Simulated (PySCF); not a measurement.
```yaml
atoms:
  - { symbol: C, position_ang: [2.3413, -0.7742, -0.0184] }
  - { symbol: C, position_ang: [1.2556, -0.2653, -0.0718] }
  - { symbol: C, position_ang: [-0.0605, 0.2495, -0.1264] }
  - { symbol: C, position_ang: [-0.2680, 1.5631, -0.1942] }
  - { symbol: F, position_ang: [-1.4987, 2.0890, -0.2531] }
  - { symbol: C, position_ang: [-1.1850, -0.7541, -0.1032] }
  - { symbol: F, position_ang: [-1.1196, -1.5322, 1.0268] }
  - { symbol: H, position_ang: [3.3013, -1.1943, 0.0292] }
  - { symbol: H, position_ang: [0.5083, 2.3131, -0.2228] }
  - { symbol: H, position_ang: [-1.1113, -1.4382, -0.9576] }
  - { symbol: H, position_ang: [-2.1580, -0.2536, -0.0946] }
```

Geometry: GFN2-xTB.

These are results of PBE0/pcSseg-1, SCF density, gas phase, non-relativistic in PySCF, not measurements.

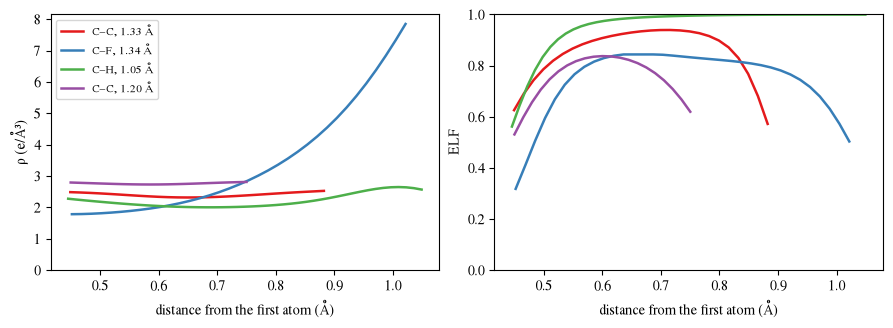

C$_{5}$H$_{4}$F$_{2}$. Total electron density and ELF along straight lines between neighbouring atoms. The curves leave out the atomic cores.

Compare the contacts.

Answer. C–C (1.33 Å): the density is about 2.3 e/Å³ at the midpoint; the ELF peaks at about 0.95 between the atoms; a multiple bond.
C–F (1.34 Å): ρ at the midpoint is about 2.3 e/Å³; the ELF peaks at about 0.85 between the atoms, as expected for a polar covalent bond.
C–H (1.05 Å): ρ at the midpoint is about 2.1 e/Å³; the ELF climbs to about 1 towards the hydrogen, as it does in any bond to H (a covalent bond by its length).
C–C (1.20 Å): ρ at the midpoint is about 2.7 e/Å³; the ELF peaks at about 0.85 between the atoms: a multiple bond.

The PBE0/pcSseg-1 NMR shielding run behind this (11 atoms in its input) took 25 s of wall time on one thread of Arm Neoverse N1, with a peak memory of 0.72 GiB. The host was shared with other jobs.
